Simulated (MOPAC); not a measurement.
## Run report: InH₂Cl₃O, frequency calculation (part 1 of 2)

The run: frequency calculation of InH₂Cl₃O. Method and program: PM6-D3, closed shell, dispersion D3 (MOPAC 23.2.5).

The geometry was optimised with PM6-D3.

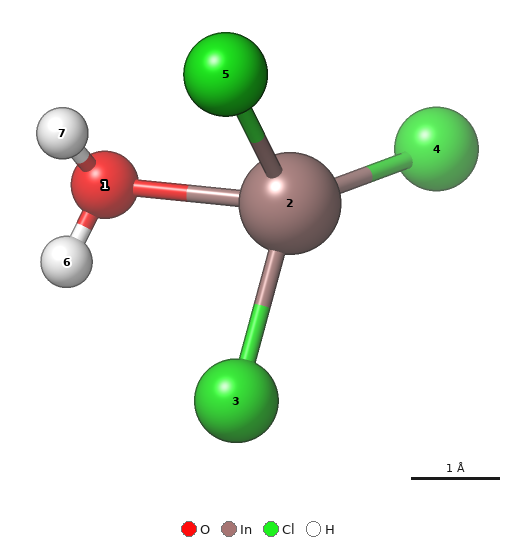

Figure 1. The structure (ball-and-stick view, seen at a tilt; atoms are numbered from 1 in the order of the input). Sticks mark near contacts. Bond lengths as drawn: Cl–In 2.33 to 2.35 Å, H–O 0.99 Å and In–O 2.25 Å.

Input (cl3h2ino.mop):
```
PM6-D3 FORCE THERMO AUX(PRECISION=6) T=10M THREADS=1
Cl3H2InO

O -0.473502 1 0.595663 1 0.964427 1
In 0.231015 1 -0.532886 1 -0.853471 1
Cl 1.198378 1 -1.959168 1 0.746212 1
Cl -1.441338 1 -1.295637 1 -2.289345 1
Cl 1.395650 1 1.460525 1 -1.299670 1
H -0.123253 1 0.137475 1 1.763885 1
H -0.047461 1 1.484583 1 0.957413 1
```

Run as:
```bash
mopac cl3h2ino.mop
```

What the program printed:
```
MOPAC v23.2.5
PM6-D3 CALCULATION RESULTS

 *  PM6-D3     - CORRECT DISPERSION USING D3 METHOD
 *  FORCE      - FORCE CALCULATION SPECIFIED
 *  THREADS=1  - MULTI-THREADING NOT USED
 *  AUX        - OUTPUT AUXILIARY INFORMATION
 *  THERMO     - THERMODYNAMIC QUANTITIES TO BE CALCULATED
PM6-D3 FORCE THERMO AUX(PRECISION=6) T=10M THREADS=1
 Cl3H2InO

   ATOM   CHEMICAL          X               Y               Z
  NUMBER   SYMBOL      (ANGSTROMS)     (ANGSTROMS)     (ANGSTROMS)

     1       O         -0.47350200  *   0.59566300  *   0.96442700  *
     2      In          0.23101500  *  -0.53288600  *  -0.85347100  *
     3      Cl          1.19837800  *  -1.95916800  *   0.74621200  *
     4      Cl         -1.44133800  *  -1.29563700  *  -2.28934500  *
     5      Cl          1.39565000  *   1.46052500  *  -1.29967000  *
     6       H         -0.12325300  *   0.13747500  *   1.76388500  *
     7       H         -0.04746100  *   1.48458300  *   0.95741300  *

          CARTESIAN COORDINATES

    NO.       ATOM           X           Y           Z

     1         O         -0.4735      0.5957      0.9644
     2        In          0.2310     -0.5329     -0.8535
     3        Cl          1.1984     -1.9592      0.7462
     4        Cl         -1.4413     -1.2956     -2.2893
     5        Cl          1.3957      1.4605     -1.2997
     6         H         -0.1233      0.1375      1.7639
     7         H         -0.0475      1.4846      0.9574

           Empirical Formula: H2 O In Cl3  =     7 atoms

      MOLECULAR POINT GROUP   :   Cs

      RHF CALCULATION, NO. OF DOUBLY OCCUPIED LEVELS = 16

          HEAT OF FORMATION =    -162.558913 KCALS/MOLE

          CARTESIAN COORDINATE DERIVATIVES

   NUMBER  ATOM         X            Y            Z

     1       O     -0.003193    -0.008676     0.008504
     2      In     -0.004309    -0.013540     0.023146
     3      Cl      0.004995     0.009196     0.005135
     4      Cl     -0.003801     0.014086    -0.017789
     5      Cl      0.002105    -0.004498    -0.007442
     6       H      0.009043     0.010731    -0.002717
     7       H     -0.004840    -0.007299    -0.008836

 DIPOLE           X         Y         Z       TOTAL
 POINT-CHG.    -3.650     0.140    -0.233     3.661
 HYBRID        -0.188     0.199    -0.329     0.428
 SUM           -3.838     0.340    -0.562     3.894

          GRADIENT NORM =   0.04472

          MOLECULAR WEIGHT =  239.19

          ROTATIONAL CONSTANTS IN CM(-1)

          A =    0.04659953   B =    0.04273631   C =    0.02811653

           PRINCIPAL MOMENTS OF INERTIA IN UNITS OF 10**(-40)*GRAM-CM**2

          A =      600.7089   B =      655.0110   C =      995.5975

          ORIENTATION OF MOLECULE IN FORCE CALCULATION

    NO.       ATOM         X         Y         Z

     1          O      -2.1501   -0.0277    0.0454
     2         In       0.1026   -0.0277    0.0454
     3         Cl      -0.1712    2.3077    0.0454
     4         Cl       1.1205   -1.1187    1.8381
     5         Cl      -0.1717   -1.1005   -2.0289
     6          H      -2.4561    0.9090    0.0171
     7          H      -2.4565   -0.4348   -0.7984

    FIRST DERIVATIVES WILL BE USED IN THE CALCULATION OF SECOND DERIVATIVES

          ESTIMATED TIME TO COMPLETE CALCULATION =        0.33 SECONDS

    FOR POINT-GROUP Cs   THERE ARE   2 UNIQUE SYMMETRY FUNCTIONS.

 STEP:   1 TIME =     0.01 SECS, INTEGRAL =      0.01 TIME LEFT:    599.98
 STEP:   2 TIME =     0.01 SECS, INTEGRAL =      0.02 TIME LEFT:    599.98
 STEP:   3 TIME =     0.01 SECS, INTEGRAL =      0.02 TIME LEFT:    599.97
 STEP:   4 TIME =     0.01 SECS, INTEGRAL =      0.03 TIME LEFT:    599.96
 STEP:   5 TIME =     0.02 SECS, INTEGRAL =      0.05 TIME LEFT:    599.95
 STEP:   6 TIME =     0.01 SECS, INTEGRAL =      0.05 TIME LEFT:    599.94
 STEP:   7 TIME =     0.01 SECS, INTEGRAL =      0.06 TIME LEFT:    599.93
 STEP:   8 TIME =     0.01 SECS, INTEGRAL =      0.07 TIME LEFT:    599.92
 STEP:   9 TIME =     0.01 SECS, INTEGRAL =      0.08 TIME LEFT:    599.91
 STEP:  10 TIME =     0.01 SECS, INTEGRAL =      0.09 TIME LEFT:    599.91
 STEP:  11 TIME =     0.01 SECS, INTEGRAL =      0.09 TIME LEFT:    599.90
 STEP:  12 TIME =     0.01 SECS, INTEGRAL =      0.10 TIME LEFT:    599.89
 STEP:  13                       INTEGRAL =      0.10 TIME LEFT:    599.89
 STEP:  14                       INTEGRAL =      0.10 TIME LEFT:    599.89
 STEP:  15                       INTEGRAL =      0.10 TIME LEFT:    599.89
 STEP:  16 TIME =     0.01 SECS, INTEGRAL =      0.11 TIME LEFT:    599.88
 STEP:  17 TIME =     0.01 SECS, INTEGRAL =      0.12 TIME LEFT:    599.88
 STEP:  18 TIME =     0.01 SECS, INTEGRAL =      0.12 TIME LEFT:    599.87
 STEP:  19                       INTEGRAL =      0.12 TIME LEFT:    599.87
 STEP:  20                       INTEGRAL =      0.12 TIME LEFT:    599.87
 STEP:  21                       INTEGRAL =      0.12 TIME LEFT:    599.87

(To convert to Hartree/Bohr^2, multiply by (10^(-21) x N x a0^2)/(4.184 x 627.51) =  0.0642)

           FORCE MATRIX IN MILLIDYNES/ANGSTROM

                  O  1      In  2      Cl  3      Cl  4      Cl  5       H  6
 ------------------------------------------------------------------------------
     O    1   5.750534
    In    2   1.314987   6.716771
    Cl    3   0.150149   2.791490   2.980928
    Cl    4   0.051768   2.978933   0.090812   3.109038
    Cl    5   0.150389   2.791346   0.099059   0.090756   2.980928
     H    6   3.079369   0.322516   0.079565   0.015000   0.031636   3.588972
     H    7   3.079352   0.322489   0.031734   0.015015   0.079508   0.799848

                  H  7
 ------------------
     H    7   3.588972

          HEAT OF FORMATION =    -162.558913 KCALS/MOLE

          ZERO POINT ENERGY      14.763 KCAL/MOL

           NORMAL COORDINATE ANALYSIS (Total motion = 1 Angstrom)

   Root No.       1         2         3         4         5         6         7         8

                 1 A'      1 A"      2 A'      2 A"      3 A'      3 A"      4 A'      5 A'

                  70.4      80.9      89.3     110.1     118.3     176.3     387.0     421.2

           1    0.0368   -0.0000    0.0428   -0.0000    0.0621    0.0000    0.1152    0.3137
           2   -0.1128    0.0200   -0.0455    0.1286    0.0928   -0.0695   -0.0059    0.0061
           3    0.1856    0.0122    0.0749    0.0782   -0.1527   -0.0422    0.0097   -0.0101
           4    0.0314    0.0000    0.0404    0.0000    0.0824   -0.0000   -0.0266   -0.0248
           5    0.0057   -0.0560    0.0509   -0.0097   -0.0044    0.0078   -0.0113   -0.0213
           6   -0.0093   -0.0341   -0.0837   -0.0059    0.0072    0.0048    0.0186    0.0350
           7   -0.0117    0.0360   -0.0156   -0.0528   -0.1358    0.0128   -0.0229   -0.0060
           8   -0.0011   -0.0484    0.0414   -0.0082   -0.0226    0.0094    0.2218    0.0023
           9   -0.0749    0.0823    0.1950   -0.0129   -0.0131   -0.0088    0.0016    0.0006
          10   -0.0947   -0.0000   -0.1181    0.0000   -0.0272   -0.0000    0.0735   -0.0626
          11   -0.0262    0.1621    0.0106   -0.0174   -0.0324   -0.0075   -0.0793    0.0667
          12    0.0430    0.0985   -0.0175   -0.0106    0.0533   -0.0046    0.1303   -0.1096
          13   -0.0116   -0.0360   -0.0156    0.0527   -0.1359   -0.0128   -0.0229   -0.0060
          14    0.0670    0.0508   -0.1921   -0.0152    0.0220   -0.0035   -0.1033   -0.0016
          15   -0.0335   -0.0809    0.0530   -0.0014    0.0140    0.0124   -0.1963   -0.0018
          16   -0.0084    0.0266   -0.0192    0.0342    0.0704   -0.0472    0.1169    0.2377
          17   -0.1269    0.0369   -0.0700    0.1489    0.0915   -0.0743    0.0079   -0.0071
          18    0.2080    0.2546    0.1179    0.3193   -0.1529    0.4232    0.0023    0.0402
          19   -0.0083   -0.0267   -0.0192   -0.0343    0.0704    0.0472    0.1169    0.2377
          20   -0.1262    0.2430   -0.0725    0.3519    0.0937    0.3415   -0.0055   -0.0324
          21    0.2084   -0.0845    0.1164   -0.0148   -0.1516   -0.2608   -0.0060    0.0248

   Root No.       9        10        11        12        13        14        15

                 4 A"      6 A'      7 A'      5 A"      8 A'      6 A"      9 A'

                 442.3     468.6     680.1     804.6    1475.6    2460.3    2542.0

           1    0.0000    0.2360   -0.0204   -0.0000   -0.0356    0.0000    0.0128
           2   -0.0313    0.0141   -0.0259    0.0303    0.0183   -0.0401   -0.0095
           3   -0.0190   -0.0231    0.0426    0.0184   -0.0300   -0.0244    0.0156
           4    0.0000   -0.0648   -0.0023    0.0000   -0.0002   -0.0000    0.0005
           5   -0.1220    0.0442    0.0024   -0.0037    0.0002    0.0000   -0.0000
           6   -0.0742   -0.0727   -0.0039   -0.0023   -0.0003    0.0000    0.0001
           7   -0.0246    0.0064   -0.0018    0.0006   -0.0003    0.0002    0.0000
           8    0.2817   -0.1020   -0.0045    0.0027   -0.0001   -0.0001   -0.0002
           9   -0.0001   -0.0007    0.0013    0.0005   -0.0001   -0.0000    0.0000
          10   -0.0000    0.0864    0.0005   -0.0000    0.0001   -0.0000   -0.0001
          11   -0.0011   -0.0919   -0.0016    0.0004   -0.0000   -0.0000    0.0000
          12   -0.0006    0.1512    0.0026    0.0003    0.0001   -0.0000   -0.0000
          13    0.0246    0.0064   -0.0018   -0.0006   -0.0003   -0.0002    0.0000
          14    0.1297    0.0475    0.0009    0.0017    0.0001   -0.0001    0.0001
          15    0.2501    0.0902    0.0046    0.0022    0.0000   -0.0000    0.0002
          16    0.1114    0.0712    0.3462   -0.4547    0.3012   -0.1685   -0.1288
          17    0.0126   -0.0417    0.1460   -0.1429    0.0226    0.4452    0.4600
          18   -0.0595    0.0967   -0.2722   -0.0187    0.3659   -0.0125    0.1016
          19   -0.1113    0.0712    0.3462    0.4548    0.3012    0.1684   -0.1287
          20   -0.0470   -0.0666    0.1745   -0.0823   -0.3351    0.1939   -0.3020
          21    0.0386    0.0816   -0.2548   -0.1182    0.1485    0.4010   -0.3616

           MASS-WEIGHTED COORDINATE ANALYSIS (NORMAL COORDINATES)

   Root No.       1         2         3         4         5         6         7         8

                 1 A'      1 A"      2 A'      2 A"      3 A'      3 A"      4 A'      5 A'

                  70.4      80.9      89.3     110.1     118.3     176.3     387.0     421.2

           1    0.1086   -0.0000    0.0780   -0.0001    0.1446    0.0001    0.2078    0.7659
           2   -0.3328    0.0491   -0.0829    0.5553    0.2160   -0.3860   -0.0106    0.0150
           3    0.5474    0.0299    0.1364    0.3376   -0.3553   -0.2347    0.0176   -0.0246
           4    0.2485    0.0001    0.1973    0.0000    0.5135   -0.0000   -0.1286   -0.1625
           5    0.0449   -0.3688    0.2482   -0.1122   -0.0271    0.1164   -0.0546   -0.1394
           6   -0.0737   -0.2242   -0.4083   -0.0682    0.0448    0.0708    0.0897    0.2293
           7   -0.0513    0.1315   -0.0423   -0.3391   -0.4704    0.1061   -0.0616   -0.0219
           8   -0.0050   -0.1769    0.1121   -0.0529   -0.0782    0.0777    0.5954    0.0085
           9   -0.3289    0.3011    0.5286   -0.0826   -0.0452   -0.0724    0.0042    0.0021
          10   -0.4158   -0.0001   -0.3201    0.0002   -0.0941   -0.0000    0.1972   -0.2277
          11   -0.1149    0.5927    0.0287   -0.1121   -0.1124   -0.0622   -0.2129    0.2423
          12    0.1890    0.3603   -0.0473   -0.0682    0.1848   -0.0378    0.3497   -0.3985
          13   -0.0510   -0.1315   -0.0422    0.3389   -0.4706   -0.1060   -0.0616   -0.0218
          14    0.2944    0.1858   -0.5209   -0.0976    0.0761   -0.0285   -0.2774   -0.0059
          15   -0.1471   -0.2957    0.1438   -0.0088    0.0486    0.1023   -0.5269   -0.0065
          16   -0.0062    0.0164   -0.0088    0.0371    0.0411   -0.0658    0.0529    0.1457
          17   -0.0939    0.0228   -0.0320    0.1613    0.0535   -0.1036    0.0036   -0.0043
          18    0.1540    0.1570    0.0539    0.3459   -0.0893    0.5903    0.0010    0.0247
          19   -0.0062   -0.0164   -0.0088   -0.0372    0.0411    0.0658    0.0529    0.1457
          20   -0.0935    0.1498   -0.0331    0.3813    0.0547    0.4763   -0.0025   -0.0199
          21    0.1543   -0.0521    0.0532   -0.0160   -0.0885   -0.3638   -0.0027    0.0152

   Root No.       9        10        11        12        13        14        15

                 4 A"      6 A'      7 A'      5 A"      8 A'      6 A"      9 A'

                 442.3     468.6     680.1     804.6    1475.6    2460.3    2542.0

           1    0.0000    0.4519   -0.1172   -0.0000   -0.2026    0.0000    0.0734
           2   -0.0440    0.0270   -0.1487    0.1746    0.1039   -0.2288   -0.0544
           3   -0.0268   -0.0442    0.2446    0.1061   -0.1710   -0.1391    0.0895
           4    0.0001   -0.3324   -0.0356    0.0000   -0.0029   -0.0000    0.0072
           5   -0.4604    0.2266    0.0366   -0.0575    0.0030    0.0006   -0.0005
           6   -0.2799   -0.3728   -0.0602   -0.0350   -0.0050    0.0004    0.0008
           7   -0.0516    0.0184   -0.0151    0.0055   -0.0022    0.0019    0.0004
           8    0.5906   -0.2907   -0.0384    0.0231   -0.0009   -0.0006   -0.0015
           9   -0.0001   -0.0019    0.0109    0.0041   -0.0010   -0.0003    0.0001
          10   -0.0000    0.2464    0.0047   -0.0000    0.0006   -0.0000   -0.0006
          11   -0.0022   -0.2619   -0.0135    0.0036   -0.0004   -0.0004    0.0001
          12   -0.0013    0.4310    0.0222    0.0022    0.0006   -0.0002   -0.0001
          13    0.0515    0.0183   -0.0151   -0.0055   -0.0022   -0.0018    0.0004
          14    0.2719    0.1355    0.0080    0.0143    0.0012   -0.0005    0.0006
          15    0.5243    0.2572    0.0391    0.0186    0.0003   -0.0004    0.0014
          16    0.0394    0.0342    0.4989   -0.6579    0.4303   -0.2411   -0.1850
          17    0.0045   -0.0201    0.2103   -0.2068    0.0322    0.6369    0.6605
          18   -0.0210    0.0465   -0.3922   -0.0270    0.5227   -0.0179    0.1458
          19   -0.0394    0.0342    0.4989    0.6579    0.4304    0.2410   -0.1848
          20   -0.0166   -0.0320    0.2514   -0.1190   -0.4788    0.2774   -0.4336
          21    0.0136    0.0392   -0.3672   -0.1711    0.2121    0.5737   -0.5192

          DESCRIPTION OF VIBRATIONS

 VIBRATION          1    1A'         ATOM PAIR     ENERGY CONTRIBUTION    RADIAL
 FREQUENCY            70.37         O 1 -- In2         +48.4% (454.5%)      3.6%
 TRANSITION DIPOLE   0.4538         O 1 -- H 7         +24.1% (320.9%)     33.2%
 TRAVEL (Ang.)       0.3990         O 1 -- H 6         +24.1% (320.8%)     33.3%
 REDUCED MASS        6.0185         In2 -- Cl4          +1.3% ( 75.1%)      0.0%
 EFFECTIVE MASS    231.5710
 FORCE CONSTANT      0.0176

 VIBRATION          2    1A"         ATOM PAIR     ENERGY CONTRIBUTION    RADIAL
 FREQUENCY            80.90         O 1 -- H 7         +28.3% (203.9%)      6.6%
 TRANSITION DIPOLE   0.3800         O 1 -- H 6         +28.3% (203.9%)      6.7%
 TRAVEL (Ang.)       0.2479         In2 -- Cl4         +14.9% (148.2%)      0.0%
 REDUCED MASS       13.5639         O 1 -- In2         +14.0% (143.3%)      0.0%
 EFFECTIVE MASS     99.8762
 FORCE CONSTANT      0.0523

 VIBRATION          3    2A'         ATOM PAIR     ENERGY CONTRIBUTION    RADIAL
 FREQUENCY            89.30         O 1 -- In2         +33.2% (156.6%)      3.4%
 TRANSITION DIPOLE   1.3249         In2 -- Cl3         +18.8% (117.8%)      1.2%
 TRAVEL (Ang.)       0.2264         In2 -- Cl5         +18.8% (117.8%)      1.2%
 REDUCED MASS       14.7349         In2 -- Cl4         +11.2% ( 90.9%)      5.3%
 EFFECTIVE MASS     98.1287
 FORCE CONSTANT      0.0692

 VIBRATION          4    2A"         ATOM PAIR     ENERGY CONTRIBUTION    RADIAL
 FREQUENCY           110.05         O 1 -- H 6         +36.9% (489.7%)     95.2%
 TRANSITION DIPOLE   0.4602         O 1 -- H 7         +36.9% (489.7%)     95.1%
 TRAVEL (Ang.)       0.3893         O 1 -- In2         +25.7% (408.6%)      0.0%
 REDUCED MASS        4.0421         In2 -- Cl3          +0.2% ( 34.8%)      8.2%
 EFFECTIVE MASS    171.9566
 FORCE CONSTANT      0.0288

 VIBRATION          5    3A'         ATOM PAIR     ENERGY CONTRIBUTION    RADIAL
 FREQUENCY           118.31         O 1 -- In2         +30.4% (144.6%)     38.3%
 TRANSITION DIPOLE   1.6989         O 1 -- H 7         +16.9% (107.8%)     15.6%
 TRAVEL (Ang.)       0.2127         O 1 -- H 6         +16.9% (107.8%)     15.7%
 REDUCED MASS       12.5980         In2 -- Cl5         +13.5% ( 96.2%)      0.4%
 EFFECTIVE MASS     83.1640         In2 -- Cl3         +13.5% ( 96.2%)      0.4%
 FORCE CONSTANT      0.1039
```

Cost: the MOPAC run behind this (7 atoms in its input) took 0.18 s of wall time on one thread of Intel Xeon Platinum 8559C (Emerald Rapids). The host was shared with other jobs.
